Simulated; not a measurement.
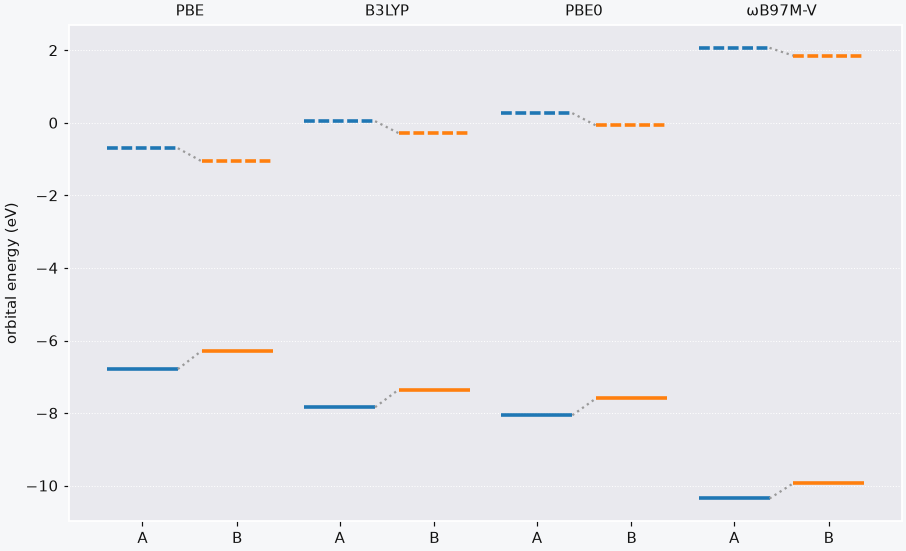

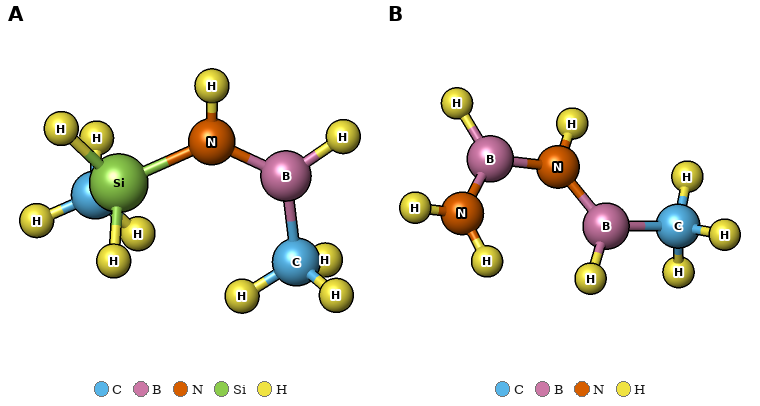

One change: A, C₂H₁₀BNSi (SMILES CBN[SiH2]C), becomes B, CH₈B₂N₂ (SMILES CBNBN). CH₅Si (bound through Si) on N is replaced by BNH₃ (bound through B). HOMO (solid) and LUMO (dashed) computed in def2-TZVPP at PBE0-D4/def2-TZVP geometries, both minima by their frequencies, gas phase. Empty levels above zero depend strongly on the basis.

**What does the change do to HOMO and LUMO?**

PBE: the HOMO rises by 0.50 eV, the LUMO falls by 0.36 eV, and the separation goes from 6.09 to 5.23 eV. B3LYP: the HOMO rises by 0.49 eV, the LUMO falls by 0.33 eV, and the separation goes from 7.88 to 7.06 eV. PBE0: the HOMO rises by 0.46 eV, the LUMO falls by 0.34 eV, and the separation goes from 8.33 to 7.52 eV. ωB97M-V: the HOMO rises by 0.42 eV, the LUMO falls by 0.21 eV, and the separation goes from 12.42 to 11.79 eV.

**Do the functionals agree on the effect?**

They agree on the direction for both levels; the HOMO shift lies between 0.42 and 0.50 eV and the LUMO shift between −0.36 and −0.21 eV, while the separations themselves differ by up to 6.6 eV between functionals.

Note: one conformer of each flexible molecule.
